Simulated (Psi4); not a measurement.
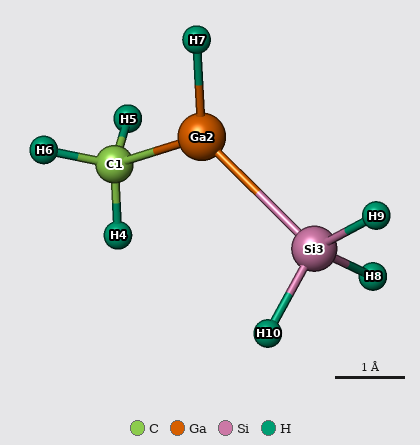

Figure 1. The input geometry (ball-and-stick view, seen at a tilt; atoms are numbered from 1 in the order of the input). Sticks mark near contacts.

# CH7GaSi (charge −1): single-point calculation

The run: single-point calculation of CH7GaSi, charge −1, multiplicity 2. Method and program: wB97X-D/def2-SVPD, UKS (Psi4 1.11).

The geometry was optimised with wB97X-D/def2-SVPD.

**Input file (calc.in)**
```
memory 1600 mb

molecule geom {
  -1 2
  C     -1.119034     1.398011    -0.623114
  Ga     0.560855     0.659073     0.094895
  Si     0.786754    -1.707295     0.549283
  H     -1.932363     0.662033    -0.684846
  H     -0.943410     1.797813    -1.635755
  H     -1.461256     2.246687    -0.009604
  H      1.753248     1.653162     0.352828
  H      0.520779    -2.501330    -0.690001
  H      2.135688    -2.095428     1.056504
  H     -0.222491    -2.137712     1.565831
  units angstrom
  symmetry c1
}

set {
  reference uks
}

e, wfn = energy('wb97x-d/def2-SVPD', return_wfn=True)
```

Launch command:
```bash
psi4 calc.in calc.out -n 1
```

**Output**
```
Psi4 1.11 release

   => Loading Basis Set <=

    Name: DEF2-SVPD
    Role: ORBITAL
    Keyword: BASIS

   => WB97X-D: Empirical Dispersion <=

    Chai and Head-Gordon Dispersion Correction

        s6 =       1.000000

         ---------------------------------------------------------
                                   SCF
                              UKS Reference
                        1 Threads,   1525 MiB Core
         ---------------------------------------------------------

  ==> Geometry <==

    Molecular point group: c1
    Full point group: C1

    Geometry (in Angstrom), charge = -1, multiplicity = 2:

       Center              X                  Y                   Z               Mass
    ------------   -----------------  -----------------  -----------------  -----------------
         C           -1.525121725410     1.276754769570    -0.747169855398    12.000000000000
         GA           0.154767274590     0.537816769570    -0.029160855398    68.925573500000
         SI           0.380666274590    -1.828551230430     0.425227144602    27.976926534650
         H           -2.338450725410     0.540776769570    -0.808901855398     1.007825032230
         H           -1.349497725410     1.676556769570    -1.759810855398     1.007825032230
         H           -1.867343725410     2.125430769570    -0.133659855398     1.007825032230
         H            1.347160274590     1.531905769570     0.228772144602     1.007825032230
         H            0.114691274590    -2.622586230430    -0.814056855398     1.007825032230
         H            1.729600274590    -2.216684230430     0.932448144602     1.007825032230
         H           -0.628578725410    -2.258968230430     1.441775144602     1.007825032230

  Running in c1 symmetry.

  Rotational constants: A =      0.41997  B =      0.08712  C =      0.07503 [cm^-1]
  Rotational constants: A =  12590.42483  B =   2611.88753  C =   2249.37007 [MHz]
  Nuclear repulsion =  238.346221836247992

  Charge       = -1
  Multiplicity = 2
  Electrons    = 59
  Nalpha       = 30
  Nbeta        = 29

  ==> Algorithm <==

  SCF Algorithm Type is DF.
  DIIS enabled.
  MOM disabled.
  Fractional occupation disabled.
  Guess Type is SAD.
  Energy threshold   = 1.00e-06
  Density threshold  = 1.00e-06
  Integral threshold = 1.00e-12

  ==> Primary Basis <==

  Basis Set: DEF2-SVPD
    Blend: DEF2-SVPD
    Number of shells: 60
    Number of basis functions: 138
    Number of Cartesian functions: 146
    Spherical Harmonics?: true
    Max angular momentum: 2

  ==> DFT Potential <==

   => LibXC <=

    Version 7.1.2

   => Composite Functional: WB97X-D <=

    wB97X-D Hyb-GGA Exchange-Correlation Functional

    Deriv               =              1
    GGA                 =           TRUE
    Meta                =          FALSE

    Exchange Hybrid     =           TRUE
    MP2 Hybrid          =          FALSE

   => Exchange-Correlation Functionals <=

    1.0000   wB97X-D range-separated functional

   => Exact (HF) Exchange <=

    0.7780            HF,LR [omega = 0.2000]
    0.2220               HF

   => LibXC Density Thresholds  <==

    XC_HYB_GGA_XC_WB97X_D:  1.00E-14

   => Molecular Quadrature <=

    Radial Scheme          =       TREUTLER
    Pruning Scheme         =           NONE
    Nuclear Scheme         =       TREUTLER

    Blocking Scheme        =         OCTREE
    BS radius alpha        =              1
    Pruning alpha          =              1
    Radial Points          =             75
    Spherical Points       =            302
    Total Points           =         217816
    Total Blocks           =           1684
    Max Points             =            256
    Max Functions          =            137
    Weights Tolerance      =       1.00E-15

   => Loading Basis Set <=

    Name: (DEF2-SVPD AUX)
    Role: JKFIT
    Keyword: DF_BASIS_SCF

  ==> Integral Setup <==

  DFHelper Memory: AOs need 0.256 GiB; user supplied 0.436 GiB.
  SCF_SUBTYPE=INCORE selected. In-core MEM_DF algorithm will be used.
  Using in-core AOs.

  ==> MemDFJK: Density-Fitted J/K Matrices <==

    J tasked:                   Yes
    K tasked:                   Yes
    wK tasked:                  Yes
    Omega:                2.000E-01
    Memory [MiB]:               446
    Algorithm:                 Core
    Schwarz Cutoff:           1E-12
    Mask sparsity (%):       1.9534
    Fitting Condition:        1E-10

   => Auxiliary Basis Set <=

  Basis Set: (DEF2-SVPD AUX)
    Blend: DEF2-UNIVERSAL-JKFIT
    Number of shells: 165
    Number of basis functions: 595
    Number of Cartesian functions: 755
    Spherical Harmonics?: true
    Max angular momentum: 5

  Cached 100.0% of DFT collocation blocks in 0.682 [GiB].

  Minimum eigenvalue in the overlap matrix is 3.4643487573E-04.
  Reciprocal condition number of the overlap matrix is 4.2730965374E-05.
    Using symmetric orthogonalization.

  ==> Pre-Iterations <==

  SCF Guess: Superposition of Atomic Densities via on-the-fly atomic UHF (no occupation information).

   -------------------------
    Irrep   Nso     Nmo
   -------------------------
     A        138     138
   -------------------------
    Total     138     138
   -------------------------

  ==> Iterations <==

                           Total Energy        Delta E     RMS |[F,P]|

   @DF-UKS iter SAD: -2252.24578167904519   -2.25225e+03   0.00000e+00
   @DF-UKS iter   1: -2254.14311428502651   -1.89733e+00   1.92859e-02 DIIS/ADIIS
   @DF-UKS iter   2: -2195.09527293928431    5.90478e+01   5.19709e-02 DIIS/ADIIS
   @DF-UKS iter   3: -2256.19943933489367   -6.11042e+01   2.70050e-03 DIIS/ADIIS
   @DF-UKS iter   4: -2256.31637547219680   -1.16936e-01   1.90005e-03 DIIS/ADIIS
   @DF-UKS iter   5: -2256.33372011559504   -1.73446e-02   3.76404e-04 DIIS/ADIIS
   @DF-UKS iter   6: -2256.33465029340459   -9.30178e-04   1.07671e-04 DIIS/ADIIS
   @DF-UKS iter   7: -2256.33482228132198   -1.71988e-04   2.53352e-05 DIIS
   @DF-UKS iter   8: -2256.33484115183865   -1.88705e-05   9.74010e-06 DIIS
   @DF-UKS iter   9: -2256.33484527020437   -4.11837e-06   2.36510e-06 DIIS
   @DF-UKS iter  10: -2256.33484579463084   -5.24426e-07   1.32279e-06 DIIS
   @DF-UKS iter  11: -2256.33484586221493   -6.75841e-08   4.47806e-07 DIIS
  Energy and wave function converged.

  ==> Post-Iterations <==

   Electrons on quadrature grid:
      Nalpha   =   29.9999916302 ; deviation = -8.370e-06
      Nbeta    =   28.9999926222 ; deviation = -7.378e-06
      Ntotal   =   58.9999842524 ; deviation = -1.575e-05

   @Spin Contamination Metric:   2.357359052E-03
   @S^2 Expected:                7.500000000E-01
   @S^2 Observed:                7.523573591E-01
   @S   Expected:                5.000000000E-01
   @S   Observed:                5.000000000E-01

    Orbital Energies [Eh]
    ---------------------

    Alpha Occupied:

       1A   -372.543268     2A    -66.081095     3A    -45.836831
       4A    -40.580813     5A    -40.578790     6A    -40.578249
       7A    -10.113869     8A     -5.377184     9A     -5.211761
      10A     -3.657261    11A     -3.653348    12A     -3.652017
      13A     -3.560137    14A     -3.559782    15A     -3.558291
      16A     -0.699683    17A     -0.697023    18A     -0.695158
      19A     -0.694715    20A     -0.694317    21A     -0.597001
      22A     -0.452747    23A     -0.319217    24A     -0.310828
      25A     -0.309909    26A     -0.261042    27A     -0.258493
      28A     -0.177439    29A     -0.146619    30A      0.002785

    Alpha Virtual:

      31A      0.184490    32A      0.211069    33A      0.228936
      34A      0.245443    35A      0.263571    36A      0.266521
      37A      0.275896    38A      0.283565    39A      0.288214
      40A      0.291645    41A      0.300951    42A      0.310965
      43A      0.315844    44A      0.339465    45A      0.349986
      46A      0.370004    47A      0.386089    48A      0.391864
      49A      0.403092    50A      0.406008    51A      0.415758
      52A      0.441397    53A      0.445707    54A      0.457009
      55A      0.467111    56A      0.479655    57A      0.495684
      58A      0.500466    59A      0.512374    60A      0.518613
      61A      0.525738    62A      0.530234    63A      0.548911
      64A      0.553329    65A      0.561861    66A      0.574144
      67A      0.575381    68A      0.590616    69A      0.594006
      70A      0.599835    71A      0.605957    72A      0.609694
      73A      0.616669    74A      0.636456    75A      0.658060
      76A      0.675921    77A      0.689309    78A      0.716167
      79A      0.732004    80A      0.747498    81A      0.755756
      82A      0.770807    83A      0.806036    84A      0.809834
      85A      0.854467    86A      0.894592    87A      0.895669
      88A      0.911377    89A      0.934636    90A      0.956326
      91A      0.976043    92A      1.001778    93A      1.032643
      94A      1.038934    95A      1.056754    96A      1.107875
      97A      1.142475    98A      1.153624    99A      1.189849
     100A      1.230597   101A      1.270537   102A      1.277062
     103A      1.299041   104A      1.322006   105A      1.326442
     106A      1.365074   107A      1.423588   108A      1.793081
     109A      1.847276   110A      1.861940   111A      1.912128
     112A      1.939947   113A      1.942957   114A      2.027548
     115A      2.043357   116A      2.075469   117A      2.119363
     118A      2.125403   119A      2.140884   120A      2.147901
     121A      2.162576   122A      2.235488   123A      2.261356
     124A      2.280368   125A      2.306233   126A      2.470680
     127A      2.481846   128A      2.527887   129A      2.535191
     130A      2.585220   131A      2.640013   132A      2.733662
     133A      2.756476   134A      2.777743   135A      2.838695
     136A      3.042578   137A      3.328745   138A      3.334870

    Beta Occupied:

       1A   -372.542574     2A    -66.081241     3A    -45.836559
       4A    -40.579477     5A    -40.578586     6A    -40.578031
       7A    -10.114033     8A     -5.376345     9A     -5.211937
      10A     -3.654725    11A     -3.653162    12A     -3.651804
      13A     -3.560266    14A     -3.559899    15A     -3.558616
      16A     -0.699100    17A     -0.696021    18A     -0.694456
      19A     -0.693471    20A     -0.692627    21A     -0.595654
      22A     -0.449914    23A     -0.316009    24A     -0.307063
      25A     -0.298983    26A     -0.259669    27A     -0.253225
      28A     -0.175941    29A     -0.141235

    Beta Virtual:

      30A      0.185656    31A      0.193333    32A      0.212318
      33A      0.229477    34A      0.247051    35A      0.264528
      36A      0.265304    37A      0.275725    38A      0.284039
      39A      0.288732    40A      0.291580    41A      0.304268
      42A      0.310912    43A      0.315359    44A      0.339947
      45A      0.355176    46A      0.370709    47A      0.389095
      48A      0.391946    49A      0.397580    50A      0.405338
      51A      0.418458    52A      0.441332    53A      0.446897
      54A      0.466321    55A      0.467318    56A      0.474451
      57A      0.494610    58A      0.500758    59A      0.516485
      60A      0.517562    61A      0.524521    62A      0.530305
      63A      0.547429    64A      0.555175    65A      0.561510
      66A      0.573468    67A      0.574699    68A      0.589047
      69A      0.593780    70A      0.598501    71A      0.604814
      72A      0.609510    73A      0.615151    74A      0.635316
      75A      0.657603    76A      0.675560    77A      0.689192
      78A      0.714915    79A      0.727502    80A      0.743545
      81A      0.759729    82A      0.769183    83A      0.807731
      84A      0.817572    85A      0.856604    86A      0.894234
      87A      0.895595    88A      0.910704    89A      0.937570
      90A      0.964116    91A      0.982671    92A      1.001127
      93A      1.031672    94A      1.038943    95A      1.058632
      96A      1.107770    97A      1.144687    98A      1.156673
      99A      1.191187   100A      1.233346   101A      1.270705
     102A      1.277104   103A      1.299825   104A      1.325007
     105A      1.327952   106A      1.364600   107A      1.425485
     108A      1.793075   109A      1.849002   110A      1.861879
     111A      1.913754   112A      1.941838   113A      1.944037
     114A      2.028879   115A      2.044955   116A      2.075611
     117A      2.120456   118A      2.126584   119A      2.141378
     120A      2.149569   121A      2.164263   122A      2.236572
     123A      2.262726   124A      2.280946   125A      2.308163
     126A      2.473045   127A      2.483107   128A      2.528905
     129A      2.536263   130A      2.586932   131A      2.641192
     132A      2.733810   133A      2.756677   134A      2.778162
     135A      2.838852   136A      3.043146   137A      3.329370
     138A      3.334913

    Final Occupation by Irrep:
              A
    DOCC [    29 ]
    SOCC [     1 ]
    NA   [    30 ]
    NB   [    29 ]

  @DF-UKS Final Energy: -2256.33484586221493

   => Energetics <=

    Nuclear Repulsion Energy =            238.3462218362479916
    One-Electron Energy =               -3627.1463310174585786
    Two-Electron Energy =                1209.0923366551978688
    DFT Exchange-Correlation Energy =     -76.6235211134912504
    Empirical Dispersion Energy =          -0.0035522227107000
    VV10 Nonlocal Energy =                  0.0000000000000000
    Total Energy =                      -2256.3348458622149337

  UHF NO Occupations:
  HONO-2 :   28  A 1.9999200
  HONO-1 :   29  A 1.9991089
  HONO-0 :   30  A 1.0000000
  LUNO+0 :   31  A 0.0008911
  LUNO+1 :   32  A 0.0000800
  LUNO+2 :   33  A 0.0000776
  LUNO+3 :   34  A 0.0000512

Computation Completed

Properties will be evaluated at   0.000000,   0.000000,   0.000000 [a0]

Properties computed using the SCF density matrix

 Multipole Moments:

 ------------------------------------------------------------------------------------
     Multipole            Electronic (a.u.)      Nuclear  (a.u.)        Total (a.u.)
 ------------------------------------------------------------------------------------

 L = 1.  Multiply by 2.5417464519 to convert [e a0] to [Debye]
 Dipole X            :          3.2634672           -3.8097560           -0.5462889
 Dipole Y            :          4.8548586           -4.7062446            0.1486140
 Dipole Z            :          0.4183825           -0.6562256           -0.2378430
 Magnitude           :                                                    0.6140741

 ------------------------------------------------------------------------------------

	total time  =         19 seconds =       0.32 minutes

    Psi4 run time: 0:00:18.85
```

**Summary**

- outcome: converged
- total energy: −2256.334846 hartree
- dispersion energy: −0.003552 hartree
- basis functions: 138
- ⟨S²⟩: 0.752
- hardware: 1 thread of Intel Xeon @ 2.90GHz (Ice Lake), 64 GiB of memory available, shared host
- wall time: 20 s
- peak memory: 1.2 GiB

**Remarks**

Further notes kept with the run: unbound anion.
